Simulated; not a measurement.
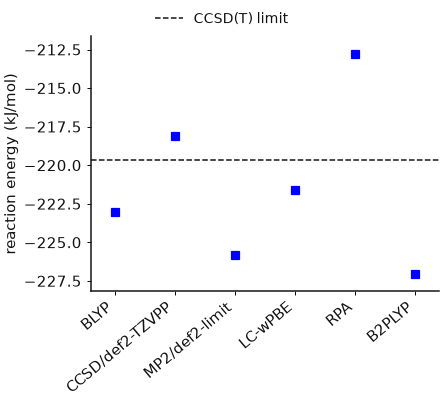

Electronic reaction energy of CH₇ClN₂Zr ([CH3][Zr]([NH2])([NH2])[Cl]) + HCl (Cl) → ZrN₂H₄Cl₂ ([NH2][Zr]([NH2])([Cl])[Cl]) + CH₄ (C) (SMILES in brackets) at several levels (functionals in def2-TZVPP unless a basis is named), isolated molecules at PBE0-D4 triple-zeta geometries, minima by their frequencies, no zero-point or thermal terms. The line is frozen-core CCSD(T) at the basis limit (MP2 extrapolated from triple and quadruple zeta, plus CCSD(T) less MP2 in a smaller set). RPA and B2PLYP hold a correlation term that converges slowly with the basis, so part of the distance to the limit is basis error. No dispersion term is added to B2PLYP. The distance of CCSD/def2-TZVPP to the limit includes basis error. Core potentials past Kr.

> Which level comes closest to the line (CCSD(T) limit), and which misses most?

Closest CCSD/def2-TZVPP (−218.1 kJ/mol), against −219.7 kJ/mol; farthest B2PLYP (−227.0 kJ/mol).

> Give the values.

```
          level  kJ/mol  less CCSD(T) limit
           BLYP  −223.0                −3.4
CCSD/def2-TZVPP  −218.1                 1.6
 MP2/def2-limit  −225.8                −6.2
        LC-wPBE  −221.6                −2.0
            RPA  −212.8                 6.9
         B2PLYP  −227.0                −7.4
  CCSD(T) limit  −219.7                 0.0
```

Caveats: outer-core shells are correlated without core-valence functions, which makes the correlated values less sure.
